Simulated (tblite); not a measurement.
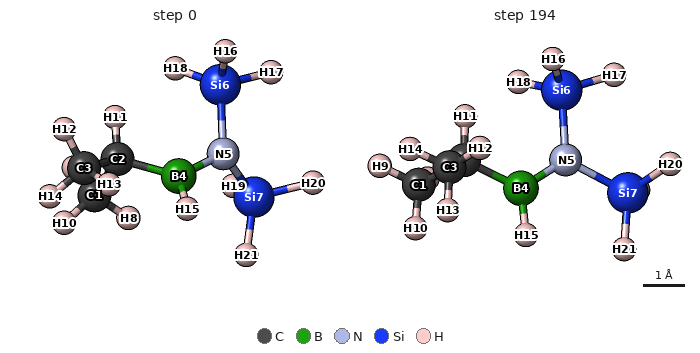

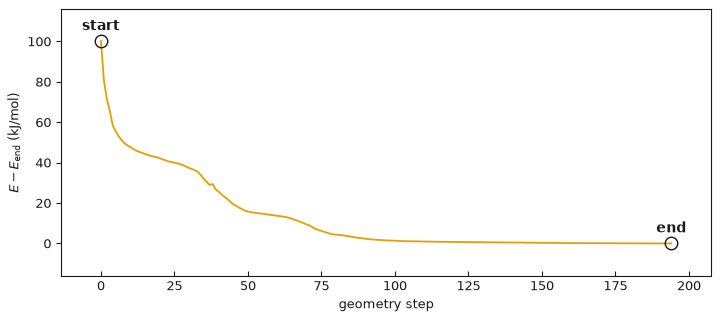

First and last geometry of a relaxation of C3H14BNSi2, with the history of the run. A ball-and-stick model, seen at a tilt.

These are results of GFN2-xTB geometry optimisation, gas phase (tblite 0.8.0), not measurements. 

Question: What do the curves and the structures tell?

Answer: It converged. The energy falls by 100.2 kJ/mol in 194 geometry steps. H12 moves most after the best rigid fit: 1.74 Å. By element the largest moves are H 1.74 Å, Si 0.77 Å, B 0.74 Å, C 0.69 Å, N 0.44 Å. Near-neighbour distances that change, for instance: B4–N5 1.474 → 1.409 Å, C1–H10 1.120 → 1.088 Å, C1–C2 1.503 → 1.534 Å, Si6–H16 1.493 → 1.465 Å. Bond angles that change, for instance: N5–Si6–H18 116.1° → 109.1°, H16–Si6–H17 103.8° → 109.5°, N5–Si7–H21 114.7° → 109.1°. Among other motions, groups turn about C2–C3 by about 60°, C1–C2 by about 50°, C2–B4 by about 30°.

Time and hardware: the GFN2-xTB geometry optimisation behind this (21 atoms in its input) took 2.6 s (wall time) on one thread of Arm Neoverse N1, with a peak memory of 0.19 GiB. The host was shared with other jobs.
